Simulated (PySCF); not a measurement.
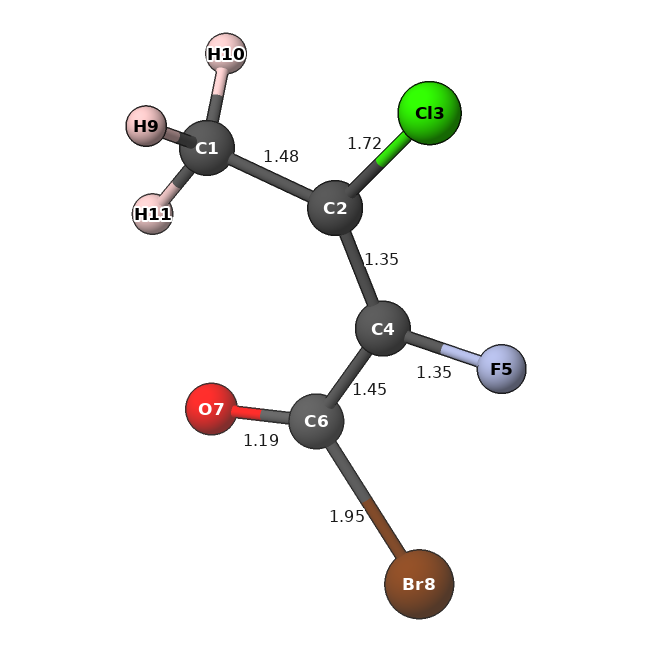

Bond lengths are marked in Å; every bond is drawn as one stick. Computed geometry: GFN2-xTB optimisation. No frequency run is at hand to confirm it as a minimum.

### Assign a bond order to each marked bond.

C1–C2 single; C2–Cl3 single; C2–C4 double; C4–F5 single; C4–C6 single; C6–O7 double; C6–Br8 single.

### Give the structure as SMILES.

C/C(Cl)=C(/F)C(=O)Br

The TDDFT PBE0/def2-SVPD run behind this (11 atoms in its input) took 50 s on one thread (processor not recorded).
